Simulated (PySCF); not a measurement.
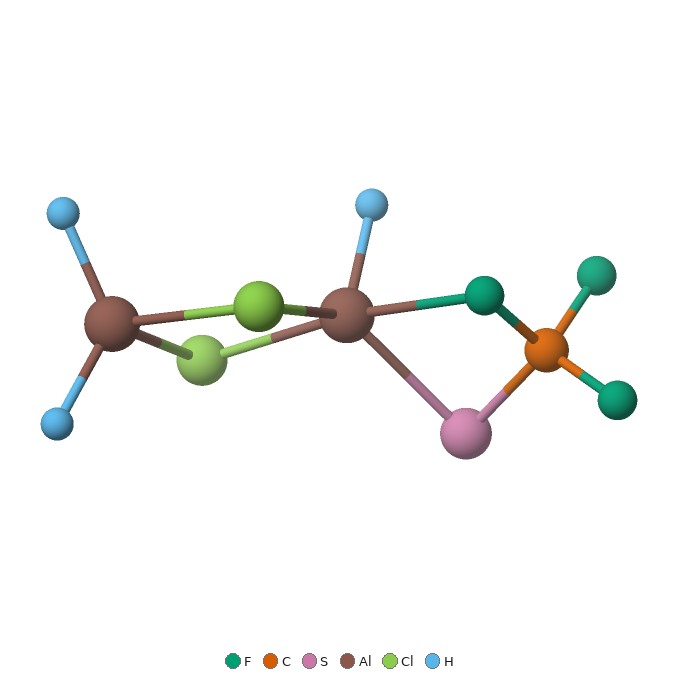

A ball-and-stick model of a molecule.

Computed geometry: GFN2-xTB optimisation. No frequency run is at hand to confirm it as a minimum.

Count the atoms of each element.

CH₃Al₂Cl₂F₃S, 12 atoms: 1 carbon, 3 hydrogen, 2 aluminium, 2 chlorine, 3 fluorine and 1 sulfur.

What is the point group of this geometry?

C1.

The parts below concern this one geometry. Atoms keep their numbers from picture to picture.

## Shape

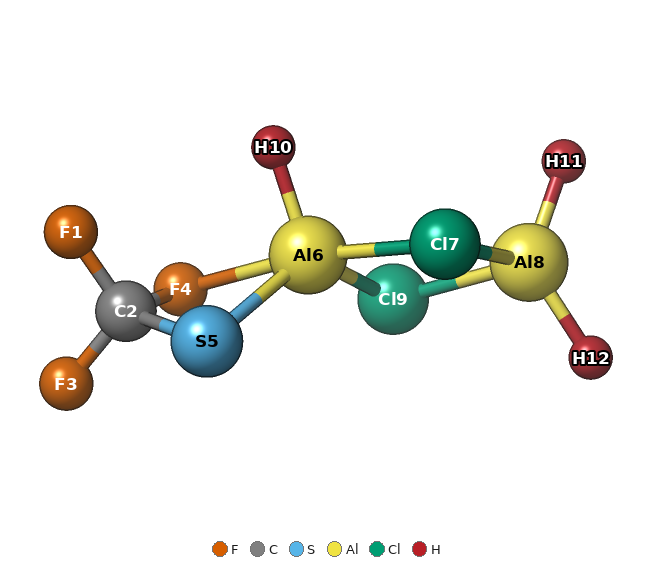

Numbered structure. No frequency run is at hand to confirm it as a minimum.

How are the neighbours of atom 2 arranged?

C2 has 4 neighbours (F1 at 1.32, F3 at 1.32, F4 at 1.40, S5 at 1.77 Å); the arrangement is tetrahedral.

Describe the coordination of atom 4.

F4 has 2 neighbours (C2 at 1.40, Al6 at 2.11 Å); the arrangement is bent.

How are the neighbours of atom 7 arranged?

Cl7 has 2 neighbours (Al6 at 2.20, Al8 at 2.16 Å); the arrangement is bent.

How are the neighbours of atom 9 arranged?

Cl9 has 2 neighbours (Al6 at 2.17, Al8 at 2.20 Å); the arrangement is bent.

Which bond is the longest?

S5–Al6, 2.258 Å.

What is the dihedral angle F3–C2–S5–Al6?

139° in size, that is anticlinal.

## Dipole moment

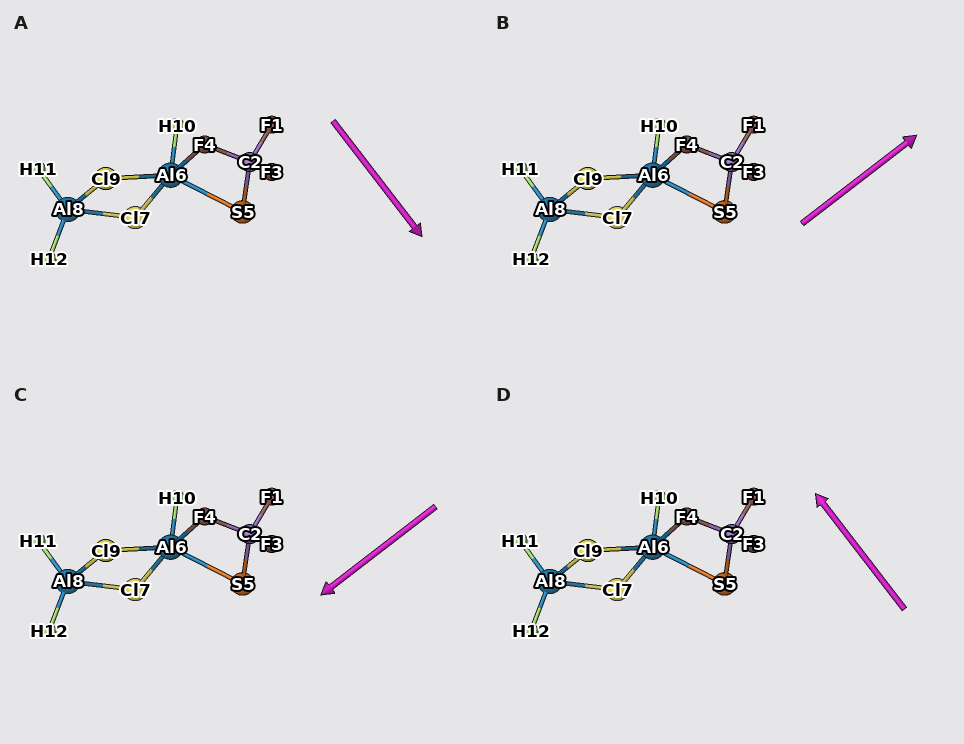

The same molecule four times, each with an arrow. No frequency run is at hand to confirm it as a minimum. Properties computed with CAM-B3LYP/def2-SVPD, gas phase (PySCF 2.14.0).

Which arrow points along the dipole moment, from the negative to the positive end?

C. The dipole moment is 1.37 D; it points from the side of F1 to the side of H12 (the outermost atoms at the two ends).

## Polarisability

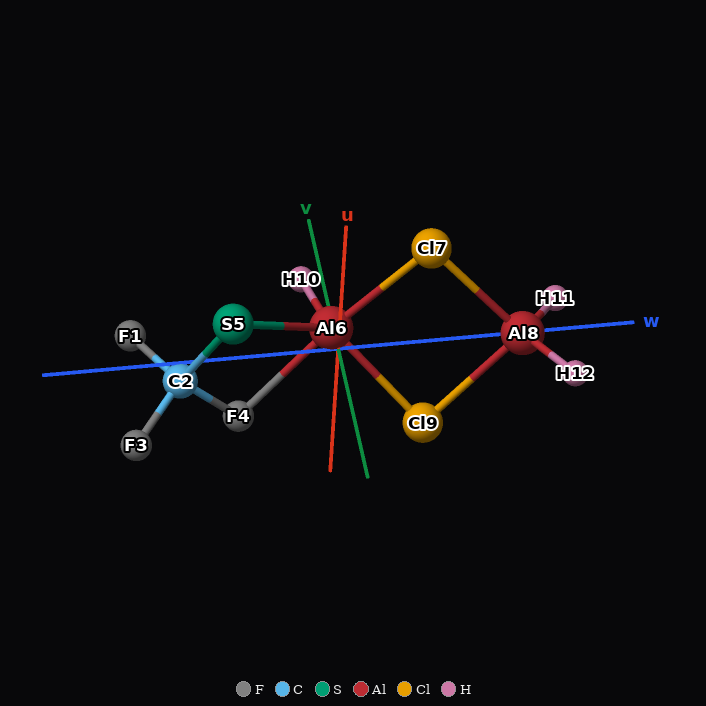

The lines u, v and w are the principal axes of the static dipole polarisability. No frequency run is at hand to confirm it as a minimum. Level of theory: CAM-B3LYP/def2-SVPD (PySCF 2.14.0).

Along which axis is the molecule most polarisable, and along which least?

Most along w (close to the long direction F3···Al8), least along v.

Give the three principal values.

u 99.7, v 92.0, w 126.6 bohr³; mean 106.1, anisotropy 31.5 bohr³.

## Excitation

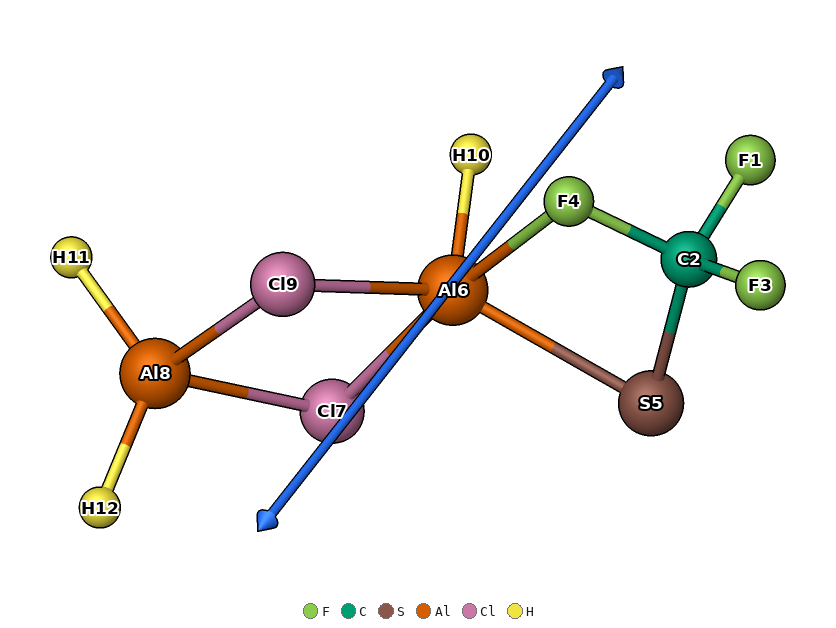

The double arrow shows the direction of the transition dipole to excited singlet state 6 (its length means nothing). No frequency run is at hand to confirm it as a minimum. Method: TDDFT CAM-B3LYP/def2-SVPD, vertical, gas phase, core orbitals frozen in the response (PySCF 2.14.0).

Give its energy, strength and character.

7.62 eV (163 nm), oscillator strength 0.030, of mixed character, with the largest part HOMO−1 → LUMO+2 (weight 0.27); transition dipole 1.02 D.

The geometry is semi-empirical. Around Al such bond lengths and angles can be off by a tenth of an ångström or more and by several degrees, and values that hang on the shape move with them.

The TDDFT CAM-B3LYP/def2-SVPD run behind this (12 atoms in its input) took 2.3 min (wall time) on one thread of Arm Neoverse N1, with a peak memory of 1.1 GiB. The host was shared with other jobs, which can slow a run.
